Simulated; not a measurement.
# ScAl2: one candidate of a structure search

Aim: relax a trial structure of ScAl2 and see where it ends.

Method: DFT PBE, scalar-relativistic, plane waves, PAW.

2 further runs of the same task are left out: 1 that didn't finish, 1 set aside as unsound or not needed.

## (1) Starting point

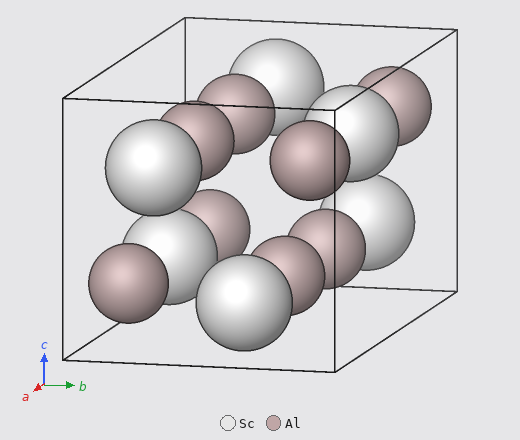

Start, viewed slightly off an axis; scandium white, aluminium light grey. Atoms on the faces are drawn again on the opposite ones. The cell drawn here is the conventional one.

As a file:

```cif
data_structure
_symmetry_space_group_name_H-M 'Cmcm'
_symmetry_Int_Tables_number 63
_cell_length_a 8.5749
_cell_length_b 4.9507
_cell_length_c 4.6824
_cell_angle_alpha 90.000
_cell_angle_beta 90.000
_cell_angle_gamma 90.000
_cell_volume 198.78
loop_
_atom_site_label
_atom_site_type_symbol
_atom_site_symmetry_multiplicity
_atom_site_Wyckoff_symbol
_atom_site_fract_x
_atom_site_fract_y
_atom_site_fract_z
_atom_site_occupancy
Sc1 Sc 4 c 0.50000 0.83333 0.75000 1
Al1 Al 8 g 0.33333 0.33333 0.75000 1
```

The start is an ordering of an alloy on its end members' structure types: elements ordered on the sites of the Ca type, Al/Sc on Ca (Cmcm, No. 63).

## (2) A first look at the guess

Contents of input.yaml:

```yaml
crystal:
  lattice:
    - [4.28744843, -2.47535951, 0.0]
    - [4.28744843, 2.47535951, 0.0]
    - [0.0, 0.0, 4.68244003]
  atoms:
    - { symbol: Sc, position: [0.66666667, 0.33333333, 0.75] }
    - { symbol: Sc, position: [0.33333333, 0.66666667, 0.25] }
    - { symbol: Al, position: [0.0, 0.66666667, 0.75] }
    - { symbol: Al, position: [0.33333333, 0.0, 0.75] }
    - { symbol: Al, position: [0.0, 0.33333333, 0.25] }
    - { symbol: Al, position: [0.66666667, 0.0, 0.25] }
basis:
  ecutwfc: 420
kpoints:
  mp_grid: { grid: [6, 6, 4] }
hamiltonian:
  xc: pbe
scf:
  occupations: { method: gaussian, width: 0.1 }
  lower_state_search: "off"
output:
  forces: true
  stress: true
  eigenvalues: true
```

The run is started by

```sh
dft run input.yaml --threads 1 --pin off --max-ram 2560MiB --backend cpu --events-out ev --progress --plain --runs-dir out
```

Log, cut to the lines that bear on the results:

```text
[...]
SCF converged after 6 iterations
Free energy (F): -6421.921720 eV
[...]
E sigma→0 (E₀):  -6421.908963 eV
Entropy (-TS):   -0.025513 eV (-4.252 meV/atom)
Fermi energy:    10.101438 eV
[...]
--- Forces (eV/Å), atoms counted from 1 ---
  atom   1  Sc     0.00000000    -0.90102920     0.00000000
  atom   2  Sc     0.00000000     0.90102920     0.00000000
  atom   3  Al    -0.22979889     0.43331650     0.00000000
  atom   4  Al     0.22979889     0.43331650     0.00000000
  atom   5  Al     0.22979889    -0.43331650     0.00000000
  atom   6  Al    -0.22979889    -0.43331650     0.00000000
[...]
--- Stress (GPa, compression-positive) ---
       20.133456       0.000000       0.000000
        0.000000       9.434936       0.000000
        0.000000       0.000000       6.734172
  P = ⅓ Tr σ = 12.1009 GPa (121.009 kbar)
--- Band table (eV; the first three rows and the last of 39) ---
  k-point 0: bands = ["-38.8018", "-38.7050", "-17.7544", "-17.5775", "-17.5077", "-17.4145", "-17.3835", "-17.2972", "0.3056", "5.5397", "6.4009", "6.8063", "6.8587", "7.1032", "8.8102", "8.9032", "9.7627", "9.9883", "10.3289", "10.9987", "11.9749", "12.4394", "13.1553"]
[...]
```

Run time: 12 s. Hardware: 1 thread of Intel Xeon at 2.50GHz (Skylake/Cascade Lake), shared host; peak memory 0.4 GiB.

Read-out: pressure 12.1 GPa, largest force 0.90 eV/Å, gap on this mesh none (metal). A cheap, loose relaxation comes first.

## (3) Rough relaxation on the coarse mesh

Changes to input.yaml since step 2:

```diff
@@ -25 +25,6 @@
   eigenvalues: true
+relax:
+  adjacent_minimum: "off"
+  f_tol: 0.04
+  max_steps: 70
+  cell: { stress_tol: 0.4 }
```

The run is started by

```sh
dft run input.yaml --threads 1 --pin off --max-ram 2560MiB --backend cpu --events-out ev --progress --plain --runs-dir out
```

Log:

```text
Warning: RAYON_NUM_THREADS=1 ignored (pool sized by the plan → 1); use --threads N
Engine: dft, x86_64-unknown-linux-gnu
Pseudopotentials: kind: paw
Pseudopotential: Sc, paw, valence charge 11, recommended cutoff 420 eV (normal), Sc.paw
Pseudopotential: Al, paw, valence charge 3, recommended cutoff 420 eV (normal), Al.paw
Functional definition: PBE
  parameter kappa = 0.804
  parameter beta = 0.06672455060314922
  exchange = pbe_x(kappa = kappa, mu = beta*pi^2/3)
  correlation = pbe_c(beta = beta)
Crystal: 6 atoms, lattice volume = 99.389 Å³
Basis set: ecut = 420 eV, 1953 PW (Γ), exchange–correlation on 72×72×64 points (8 copies of the dense FFT grid, shifted against one another)
Bands: 23, of which v1, the nominal top of the filled ones, is band 17 counted from 1 (16 counted from 0)
Symmetry: 8 space group operations
Space group: Cmcm (ITA 63), of the structure as read, at distance tolerance 4.6e-5 Å
k-points: 39 of 144
Non-local potential: Sc, projectors of the file, l = 0: 3, l = 1: 2, l = 2: 3, l = 3: 1
Non-local potential: Al, projectors of the file, l = 0: 2, l = 1: 2, l = 2: 1
PAW form: soft (Blöchl's): semilocal exchange-correlation on the pseudo side does not see the compensation charge
PAW one-centre angular grid: Sc, 590 points (default); XC on 64 Gauss nodes
PAW one-centre angular grid: Al, 110 points (default); XC on 64 Gauss nodes
Initial density: superposition of atomic densities (neutral atoms: chi_scale 0, normalization atom), corrected by the library's trained network
Initial wavefunctions: pseudopotential atomic-orbital guess
Functional: x = pbe(κ = 0.804, μ = 0.2195149727645171), c = pbe(β = 0.06672455060314922)
SCF iter   1: F=—  HF=-6421.929473 eV  |F-HF|=—  |Δ(HF+E_count)|=         —  Δρ=4.67e-3  dr2=2.77e-2  ethr=1.77e-3  ⟨swp⟩=6.1  Hψ=4565  notcnv=0
preconditioner: auto → Kerker (q_TF=auto, 2.282 Å⁻¹)  [metal: Δε(μ)=0.031 eV  Ē_g=4.737 eV  σ=0.100 eV  W_gap=0.17  n_scr=20 (ndim 8)  ℏωp=15.8 eV  f_vac=0.000  D(μ)=5.05/eV (n_scr^D=46)]
SCF iter   2: F=—  HF=-6421.924291 eV  |F-HF|=—  |Δ(HF+E_count)|=   5.18e-3  Δρ=2.60e-3  dr2=1.07e-2  ethr=8.13e-5  ⟨swp⟩=1.0  Hψ=1209  notcnv=0
SCF iter   3: F=—  HF=-6421.921669 eV  |F-HF|=—  |Δ(HF+E_count)|=   2.62e-3  Δρ=3.01e-4  dr2=1.43e-4  ethr=3.15e-5  ⟨swp⟩=2.0  Hψ=1156  notcnv=0
SCF iter   4: F=—  HF=-6421.921635 eV  |F-HF|=—  |Δ(HF+E_count)|=   3.36e-5  Δρ=7.29e-5  dr2=3.76e-6  ethr=4.20e-7  ⟨swp⟩=2.0  Hψ=1199  notcnv=0
SCF iter   5: F=—  HF=-6421.921720 eV  |F-HF|=—  |Δ(HF+E_count)|=   8.44e-5  Δρ=1.40e-5  dr2=2.22e-7  ethr=1.11e-8  ⟨swp⟩=2.1  Hψ=1221  notcnv=0
SCF iter   6: F=-6421.921720 eV  HF=-6421.921720 eV  |F-HF|=6.46e-9  |Δ(HF+E_count)|=   2.72e-8  Δρ=3.55e-6  dr2=1.12e-8  ethr=2.94e-10  ⟨swp⟩=6.9  Hψ=3471  notcnv=0
SCF 1 converged in 6 iterations: F = -6421.921720 eV  dr2 = 1.12e-8
relax step   1: F+E_penalty+E_count = -6421.92171952 eV  Δ(F+E_penalty+E_count) = +0.000e0 eV  max|allowed force component| = 9.010e-1 eV/Å  Δτ_max = 0.0000 Å  P = +12.101 GPa  Ω = 99.389 Å³  (6 SCF iters, dr2 threshold 1.00e-7 eV, accepted)
Crystal: 6 atoms, lattice volume = 107.758 Å³
Basis set: ecut = 420 eV, 2101 PW (Γ), exchange–correlation on 72×72×64 points (8 copies of the dense FFT grid, shifted against one another)
Initial density: handed on by an earlier stage of this run
Initial wavefunctions: those handed on with the density
iter 1 solved again at ethr=6.43e-4 eV; its pass at ethr=3.10e-3 eV (dr2=2.19e-1 eV) is discarded
SCF iter   1: F=—  HF=-6422.640027 eV  |F-HF|=—  |Δ(HF+E_count)|=         —  Δρ=7.66e-3  dr2=2.20e-1  ethr=6.43e-4  ⟨swp⟩=1.0  Hψ=5715  notcnv=0
preconditioner: auto → Kerker (q_TF=auto, 2.251 Å⁻¹)  [metal: Δε(μ)=0.022 eV  Ē_g=4.654 eV  σ=0.100 eV  W_gap=0.12  n_scr=20 (ndim 8)  ℏωp=15.2 eV  f_vac=0.000  D(μ)=5.81/eV (n_scr^D=62)]
SCF iter   2: F=—  HF=-6422.603912 eV  |F-HF|=—  |Δ(HF+E_count)|=   3.61e-2  Δρ=4.13e-3  dr2=6.53e-2  ethr=6.43e-4  ⟨swp⟩=2.0  Hψ=1101  notcnv=0
SCF iter   3: F=—  HF=-6422.587262 eV  |F-HF|=—  |Δ(HF+E_count)|=   1.67e-2  Δρ=6.28e-4  dr2=6.92e-4  ethr=1.92e-4  ⟨swp⟩=2.0  Hψ=1165  notcnv=0
SCF iter   4: F=—  HF=-6422.587094 eV  |F-HF|=—  |Δ(HF+E_count)|=   1.68e-4  Δρ=1.55e-4  dr2=2.69e-5  ethr=2.04e-6  ⟨swp⟩=2.0  Hψ=1229  notcnv=0
SCF iter   5: F=—  HF=-6422.587071 eV  |F-HF|=—  |Δ(HF+E_count)|=   2.33e-5  Δρ=2.54e-5  dr2=6.07e-7  ethr=7.91e-8  ⟨swp⟩=2.5  Hψ=1264  notcnv=0
SCF iter   6: F=-6422.587071 eV  HF=-6422.587071 eV  |F-HF|=2.69e-8  |Δ(HF+E_count)|=   1.40e-7  Δρ=5.70e-6  dr2=3.49e-8  ethr=1.76e-9  ⟨swp⟩=5.2  Hψ=3434  notcnv=0
SCF 2 converged in 6 iterations: F = -6422.587071 eV  dr2 = 3.49e-8
relax step   2: F+E_penalty+E_count = -6422.58707060 eV  Δ(F+E_penalty+E_count) = -6.654e-1 eV  max|allowed force component| = 4.211e-1 eV/Å  Δτ_max = 0.0673 Å  P = +3.454 GPa  Ω = 107.758 Å³  energy of the carried Pulay correction = -2.996e-3 eV  (6 SCF iters, dr2 threshold 6.00e-7 eV, accepted)
Crystal: 6 atoms, lattice volume = 111.196 Å³
Basis set: ecut = 420 eV, 2181 PW (Γ), exchange–correlation on 72×72×64 points (8 copies of the dense FFT grid, shifted against one another)
iter 1 solved again at ethr=2.58e-4 eV; its pass at ethr=3.10e-3 eV (dr2=8.76e-2 eV) is discarded
SCF iter   1: F=—  HF=-6422.928465 eV  |F-HF|=—  |Δ(HF+E_count)|=         —  Δρ=5.20e-3  dr2=8.80e-2  ethr=2.58e-4  ⟨swp⟩=1.0  Hψ=5871  notcnv=0
preconditioner: auto → Kerker (q_TF=auto, 2.239 Å⁻¹)  [metal: Δε(μ)=0.035 eV  Ē_g=4.642 eV  σ=0.100 eV  W_gap=0.20  n_scr=20 (ndim 8)  ℏωp=14.9 eV  f_vac=0.000  D(μ)=5.76/eV (n_scr^D=62)]
SCF iter   2: F=—  HF=-6422.915589 eV  |F-HF|=—  |Δ(HF+E_count)|=   1.29e-2  Δρ=2.75e-3  dr2=2.33e-2  ethr=2.58e-4  ⟨swp⟩=1.2  Hψ=907  notcnv=0
SCF iter   3: F=—  HF=-6422.910811 eV  |F-HF|=—  |Δ(HF+E_count)|=   4.78e-3  Δρ=5.05e-4  dr2=3.72e-4  ethr=6.85e-5  ⟨swp⟩=2.1  Hψ=1150  notcnv=0
SCF iter   4: F=—  HF=-6422.910829 eV  |F-HF|=—  |Δ(HF+E_count)|=   1.75e-5  Δρ=1.09e-4  dr2=1.49e-5  ethr=1.09e-6  ⟨swp⟩=2.1  Hψ=1228  notcnv=0
iter 5 did not close the SCF: its close was put off for the readings that it lacked (scf_convergence_deferred on its scf_iter line)
SCF iter   5: F=-6422.910826 eV  HF=-6422.910827 eV  |F-HF|=2.24e-7  |Δ(HF+E_count)|=   1.93e-6  Δρ=2.03e-5  dr2=5.09e-7  ethr=4.39e-8  ⟨swp⟩=2.5  Hψ=1375  notcnv=0
SCF iter   6: F=-6422.910827 eV  HF=-6422.910827 eV  |F-HF|=2.13e-8  |Δ(HF+E_count)|=   1.05e-7  Δρ=3.97e-6  dr2=2.95e-8  ethr=1.50e-9  ⟨swp⟩=3.2  Hψ=3651  notcnv=0
SCF 3 converged in 6 iterations: F = -6422.910827 eV  dr2 = 2.95e-8
relax step   3: F+E_penalty+E_count = -6422.91082655 eV  Δ(F+E_penalty+E_count) = -3.238e-1 eV  max|allowed force component| = 3.274e-1 eV/Å  Δτ_max = 0.0651 Å  P = +0.613 GPa  Ω = 111.196 Å³  energy of the carried Pulay correction = -4.157e-3 eV  (6 SCF iters, dr2 threshold 6.00e-7 eV, accepted)
[... 11 lines left out ...]
relax step   4: F+E_penalty+E_count = -6423.16562386 eV  Δ(F+E_penalty+E_count) = -2.548e-1 eV  max|allowed force component| = 2.574e-1 eV/Å  Δτ_max = 0.1073 Å  P = +1.132 GPa  Ω = 110.549 Å³  energy of the carried Pulay correction = -3.942e-3 eV  (6 SCF iters, dr2 threshold 6.00e-7 eV, accepted)
[... 12 lines left out ...]
relax step   5: F+E_penalty+E_count = -6423.21175350 eV  Δ(F+E_penalty+E_count) = -4.613e-2 eV  max|allowed force component| = 2.507e-1 eV/Å  Δτ_max = 0.1142 Å  P = +0.925 GPa  Ω = 111.511 Å³  energy of the carried Pulay correction = -4.262e-3 eV  (6 SCF iters, dr2 threshold 6.00e-7 eV, accepted)
[... 12 lines left out ...]
relax step   6: F+E_penalty+E_count = -6423.24038855 eV  Δ(F+E_penalty+E_count) = -2.864e-2 eV  max|allowed force component| = 3.579e-2 eV/Å  Δτ_max = 0.0566 Å  P = +0.084 GPa  Ω = 112.114 Å³  energy of the carried Pulay correction = -4.461e-3 eV  (6 SCF iters, dr2 threshold 6.00e-7 eV, accepted)
[... 13 lines left out ...]
relax step   7: F+E_penalty+E_count = -6423.24284135 eV  Δ(F+E_penalty+E_count) = -2.453e-3 eV  max|allowed force component| = 9.777e-3 eV/Å  Δτ_max = 0.0171 Å  P = -0.022 GPa  Ω = 112.199 Å³  energy of the carried Pulay correction = -4.489e-3 eV  (6 SCF iters, dr2 threshold 5.54e-7 eV, accepted)
[... 12 lines left out ...]
relax step   8: F+E_penalty+E_count = -6423.27346735 eV  Δ(F+E_penalty+E_count) = -3.063e-2 eV  max|allowed force component| = 9.931e-3 eV/Å  Δτ_max = 0.0000 Å  P = +0.248 GPa  Ω = 112.199 Å³  stress off target by 7.25e-1 GPa  SCF on the basis re-selected at this cell (its energy is not comparable with the rows above)  (6 SCF iters)
[... 14 lines left out ...]
relax step   9: F+E_penalty+E_count = -6423.27588207 eV  Δ(F+E_penalty+E_count) = -2.415e-3 eV  max|allowed force component| = 2.641e-2 eV/Å  Δτ_max = 0.0067 Å  P = +0.017 GPa  Ω = 112.579 Å³  energy of the carried Pulay correction = -1.013e-4 eV  (6 SCF iters, dr2 threshold 6.00e-7 eV, accepted)
iter 1 solved again at ethr=1.09e-7 eV; its pass at ethr=3.10e-3 eV (dr2=3.72e-5 eV) is discarded
SCF iter   1: F=—  HF=-6423.275899 eV  |F-HF|=—  |Δ(HF+E_count)|=         —  Δρ=1.23e-5  dr2=1.67e-8  ethr=1.09e-7  ⟨swp⟩=3.0  Hψ=6668  notcnv=0
preconditioner: auto → Kerker (q_TF=auto, 2.235 Å⁻¹)  [metal: Δε(μ)=0.003 eV  Ē_g=4.742 eV  σ=0.100 eV  W_gap=0.02  n_scr=20 (ndim 8)  ℏωp=14.8 eV  f_vac=0.000  D(μ)=5.67/eV (n_scr^D=50)]
SCF iter   2: F=—  HF=-6423.275992 eV  |F-HF|=—  |Δ(HF+E_count)|=   9.37e-5  Δρ=6.35e-6  dr2=4.12e-9  ethr=4.91e-11  ⟨swp⟩=2.2  Hψ=1537  notcnv=0
iter 3 did not close the SCF: its close was put off for the readings that it lacked (scf_convergence_deferred on its scf_iter line)
SCF iter   3: F=-6423.275992 eV  HF=-6423.275992 eV  |F-HF|=1.03e-9  |Δ(HF+E_count)|=   5.60e-8  Δρ=9.08e-7  dr2=1.36e-10  ethr=1.21e-11  ⟨swp⟩=2.0  Hψ=1397  notcnv=0
iter 4 did not close the SCF: its close was put off for the readings that it lacked (scf_convergence_deferred on its scf_iter line)
SCF iter   4: F=-6423.275992 eV  HF=-6423.275992 eV  |F-HF|=6.37e-12  |Δ(HF+E_count)|=   1.04e-9  Δρ=1.50e-7  dr2=1.63e-11  ethr=1.00e-12  ⟨swp⟩=2.0  Hψ=1398  notcnv=0
iter 5 did not close the SCF: its close was put off for the readings that it lacked (scf_convergence_deferred on its scf_iter line)
SCF iter   5: F=-6423.275992 eV  HF=-6423.275992 eV  |F-HF|=0.00e0  |Δ(HF+E_count)|=  1.00e-11  Δρ=3.14e-8  dr2=1.13e-12  ethr=1.00e-12  ⟨swp⟩=1.0  Hψ=897  notcnv=0
iter 6 did not close the SCF: its close was put off for the readings that it lacked (scf_convergence_deferred on its scf_iter line)
SCF iter   6: F=-6423.275992 eV  HF=-6423.275992 eV  |F-HF|=3.64e-12  |Δ(HF+E_count)|=  1.82e-12  Δρ=6.73e-9  dr2=6.59e-14  ethr=1.00e-12  ⟨swp⟩=1.0  Hψ=897  notcnv=0
SCF iter   7: F=-6423.275992 eV  HF=-6423.275992 eV  |F-HF|=9.09e-13  |Δ(HF+E_count)|=  1.82e-12  Δρ=1.99e-9  dr2=4.95e-15  ethr=1.00e-12  ⟨swp⟩=1.0  Hψ=1950  notcnv=0
SCF 10 converged in 7 iterations: F = -6423.275992 eV  dr2 = 4.95e-15
relax step  10: F+E_penalty+E_count = -6423.27599243 eV  Δ(F+E_penalty+E_count) = -1.104e-4 eV  max|allowed force component| = 2.640e-2 eV/Å  Δτ_max = 0.0000 Å  P = +0.017 GPa  Ω = 112.579 Å³  stress off target by 2.06e-1 GPa  SCF on the basis re-selected at this cell (its energy is not comparable with the rows above)  (7 SCF iters)
basis re-selected at this cell: Δ(F+E_penalty+E_count) = -1.104e-4 eV, ΔP = -0.000 GPa vs the last step (what re-selecting the basis moved, of the pressure what is left beyond the Pulay correction that the steps carried, after the strain that the cell walked since its last selection, with what the two solves' SCF thresholds leave and, on support functions, any second-order correction that the steps lacked; it is no measure of the basis error at this ecutwfc). This SCF's stress stands 2.06e-1 GPa from its target on what of the cell is left free (relax.cell.stress_tol is 4.00e-1 GPa) and its largest allowed force component is 2.64e-2 eV/Å (relax.f_tol is 4.00e-2 eV/Å): within both
SCF converged after 7 iterations
Free energy (F): -6423.275992 eV
Harris-Foulkes:  -6423.275992 eV  (|F-HF|=9.09e-13)
Internal energy: -6423.247623 eV  (E = F + TS)
E sigma→0 (E₀):  -6423.261808 eV
Entropy (-TS):   -0.028370 eV (-4.728 meV/atom)
Fermi energy:    8.664198 eV
--- Per-component energies (eV) ---
  E_band       = -300.154437
  E_kinetic    = 613.814113
  E_local      = -2039.188295  (includes V_loc(G=0)·N_el)
  E_nonlocal   = 208.486047
  E_hartree    = 769.576186
  E_xc         = -367.957684
  E_vxc        = -374.603370  (∫ρ·V_xc dr)
  E_paw        = -3781.162603  (= ΣΔE_a)
  E_vpaw       = -247.815318  (= ΣTr[D̂ρ^β])
  E_aug_tail   = 0.000011  (compensation charges beyond the density's cutoff)
  E_ewald      = -1826.815398
  E_smearing   = -0.028370  (= −TS)
  E_closure    = -0.000000  (closes the sum)
  Σ components = -6423.275992   (vs F -6423.275992, Δ=0.00e0)
--- Forces (eV/Å), atoms counted from 1 ---
  atom   1  Sc     0.00000000    -0.02640199     0.00000000
  atom   2  Sc     0.00000000     0.02640199     0.00000000
  atom   3  Al     0.00289000    -0.00446804     0.00000000
  atom   4  Al    -0.00289000    -0.00446804     0.00000000
  atom   5  Al    -0.00289000     0.00446804     0.00000000
  atom   6  Al     0.00289000     0.00446804     0.00000000
  max |Σ_I F_I| component: 0.00e0 eV/Å
--- Stress (GPa, compression-positive) ---
        0.005106       0.000000       0.000000
        0.000000      -0.159324       0.000000
        0.000000       0.000000       0.205603
  P = ⅓ Tr σ = 0.0171 GPa (0.171 kbar)
--- Band table (eV; the first three rows and the last of 39) ---
  k-point 0: bands = ["-40.7433", "-40.7038", "-19.4891", "-19.4883", "-19.3758", "-19.3266", "-19.3129", "-19.2963", "-0.8463", "4.4943", "5.4085", "5.4487", "5.8992", "5.9014", "5.9199", "7.5426", "8.2000", "8.7270", "8.9059", "9.8158", "10.3256", "11.0434", "11.5952"]
  k-point 1: bands = ["-40.7374", "-40.7095", "-19.4728", "-19.4678", "-19.3682", "-19.3362", "-19.3333", "-19.3187", "-0.3814", "3.1235", "4.8521", "5.9103", "6.1230", "6.1663", "6.7514", "7.3200", "8.6652", "8.8991", "9.0695", "9.1763", "9.5414", "11.2051", "11.2903"]
  k-point 2: bands = ["-40.7234", "-40.7234", "-19.4436", "-19.4436", "-19.3587", "-19.3587", "-19.3503", "-19.3503", "0.9778", "0.9778", "5.8389", "5.8389", "6.5919", "6.5919", "6.8578", "6.8578", "8.2252", "8.2252", "8.8416", "8.8416", "10.1407", "10.1407", "11.3931"]
  k-point 38: bands = ["-40.7233", "-40.7233", "-19.4436", "-19.4436", "-19.3587", "-19.3587", "-19.3513", "-19.3513", "1.4215", "1.4215", "4.1150", "4.1150", "6.4630", "6.4630", "7.3788", "7.3788", "9.0846", "9.0846", "9.4571", "9.4571", "10.2859", "10.2859", "10.5757"]
--- Relaxed structure (8 steps of the walk, 8 accepted, 2 SCFs on fresh bases) ---
  F+E_penalty+E_count = -6423.27599243 eV   max|allowed force component| = 2.640e-2 eV/Å   (the final SCF, on the basis selected at the relaxed cell)
  cell:  # Å, volume = 112.5790 Å³
    - [5.167871466197083, -2.4167627482739666, 0.0]
    - [5.167871466197083, 2.4167627482739666, 0.0]
    - [0.0, 0.0, 4.506937502839028]
  atoms:
    - { symbol: Sc, position: [0.7304351114881961, 0.26956488851180394, 0.7500000000000001] }
    - { symbol: Sc, position: [0.26956488851180394, 0.7304351114881961, 0.25] }
    - { symbol: Al, position: [-0.003129764294411641, 0.6364470435636185, 0.7500000000000001] }
    - { symbol: Al, position: [0.3635529564363814, 0.0031297642944115855, 0.7500000000000001] }
    - { symbol: Al, position: [0.0031297642944116133, 0.3635529564363814, 0.25] }
    - { symbol: Al, position: [0.6364470435636185, -0.003129764294411641, 0.25] }
```

It took 2.4 min on 1 thread of Intel Xeon at 2.50GHz (Skylake/Cascade Lake), shared host; peak memory 0.44 GiB.

The steps of the relaxation:

```csv
step,E - E(step 1) (eV/cell),largest force component (eV/Å),pressure (GPa),volume (Å³)
1,0.0000,0.9010,12.10,99.39
2,-0.6654,0.4211,3.45,107.76
3,-0.9891,0.3274,0.61,111.20
4,-1.2439,0.2574,1.13,110.55
5,-1.2900,0.2507,0.93,111.51
6,-1.3187,0.0358,0.08,112.11
7,-1.3211,0.0098,-0.02,112.20
8,-1.3517,0.0099,0.25,112.20
9,-1.3542,0.0264,0.02,112.58
10,-1.3543,0.0264,0.02,112.58
```

Step 1 is the start. Steps 8, 10 each repeat the geometry before them on a plane-wave basis chosen anew, so the energy can jump there without any move.

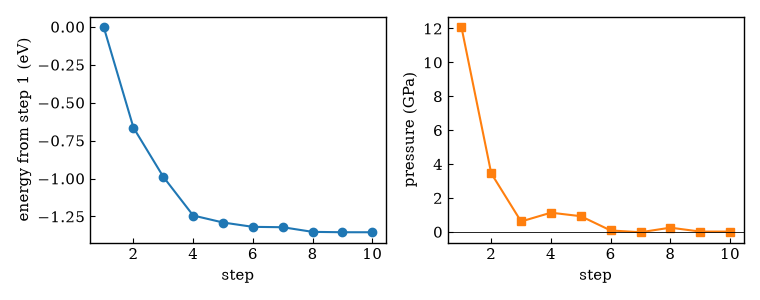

Energy and pressure along the relaxation.

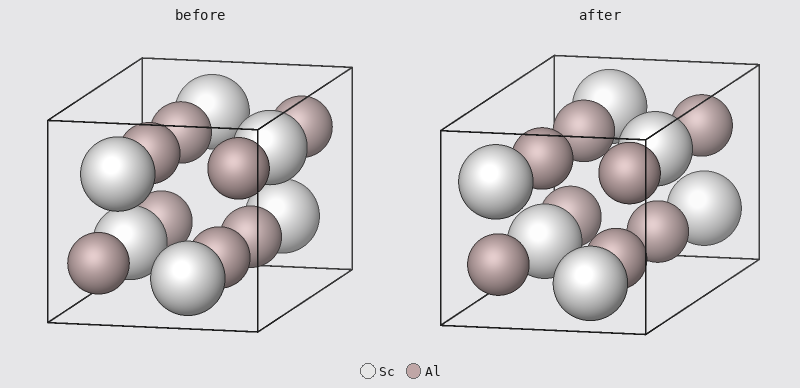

The structure before (left) and after (right) the relaxation, drawn at the same scale.

Lengths and angles in the start's conventional setting:

|  | before | after | change |
| --- | --- | --- | --- |
| a (Å) | 8.575 | 10.336 | +20.5 % |
| b (Å) | 4.951 | 4.834 | -2.4 % |
| c (Å) | 4.682 | 4.507 | -3.7 % |
| volume (Å³/atom) | 16.56 | 18.76 | +13.3 % |
| shortest distance (Å) | 2.858 | 2.726 | -4.6 % |
| space group (0.01 Å) | Cmcm | Cmcm | same |

The run keeps the 8 symmetry operations of the start, so it could not have lowered the symmetry.

(Part 1 of 3 ends here.)
